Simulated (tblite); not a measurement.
# C$_{7}$H$_{11}$B: relaxed scan

- system: C$_{7}$H$_{11}$B
- method: GFN2-xTB relaxed scan under a harmonic restraint, gas phase (tblite 0.8.0)

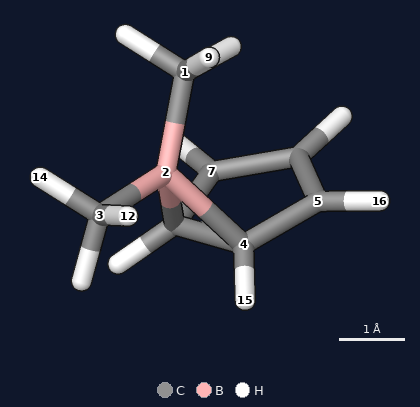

**Figure 1.** The input geometry (stick view, seen at a tilt; atoms are numbered from 1 in the order of the input). Bond lengths as drawn: B–C 1.59 to 1.74 Å, C–C 1.39 to 1.47 Å and C–H 1.08 to 1.09 Å.

### Key numbers

- outcome: converged
- hardware: 1 CPU thread, shared host
- wall time: 0.95 s
- peak memory: 0.19 GiB

### Input file
```
{"job": {"xc": "GFN2-xTB", "basis": "xTB", "coordinate": [["d", [1, 3], 1], ["d", [1, 7], -1]], "kind": "drive"}, "charge": 0, "multiplicity": 1}
C     -1.160394     1.109569     0.652467
B     -0.676445    -0.048000    -0.318748
C     -1.760446    -0.694010    -1.290395
C      0.590309    -1.150201     0.119995
C      1.217012    -0.773202     1.326992
C      1.931873     0.399320     1.124910
C      1.806195     0.778703    -0.202809
C      0.966007    -0.138526    -0.873266
H     -1.973310     0.759567     1.288070
H     -0.384969     1.503266     1.304423
H     -1.562428     1.949034     0.086069
H     -2.483387    -1.272798    -0.714804
H     -1.342272    -1.364891    -2.037998
H     -2.335604     0.063956    -1.819519
H      0.286254    -2.156641    -0.107132
H      1.111094    -1.290545     2.264549
H      2.482100     0.935183     1.878146
H      2.230999     1.662485    -0.645313
H      0.981926    -0.293501    -1.937883
```

The first line tells a small driver script what to run in tblite; the rest is the geometry in Å.

Run as:
```bash
OMP_NUM_THREADS=1 python <driver script> task.json out
```

### Log
```
point  coordinate     E/eV
  0     -0.126     -592.41669
  1     -0.250     -592.42610
  2     -0.376     -592.44317
  3     -0.499     -592.46591
  4     -0.618     -592.48259
  5     -0.735     -592.48975
  6     -0.850     -592.48372
  7     -0.963     -592.45827
```

Hardware used: one thread of AMD EPYC 9R45. The machine was shared with other jobs.
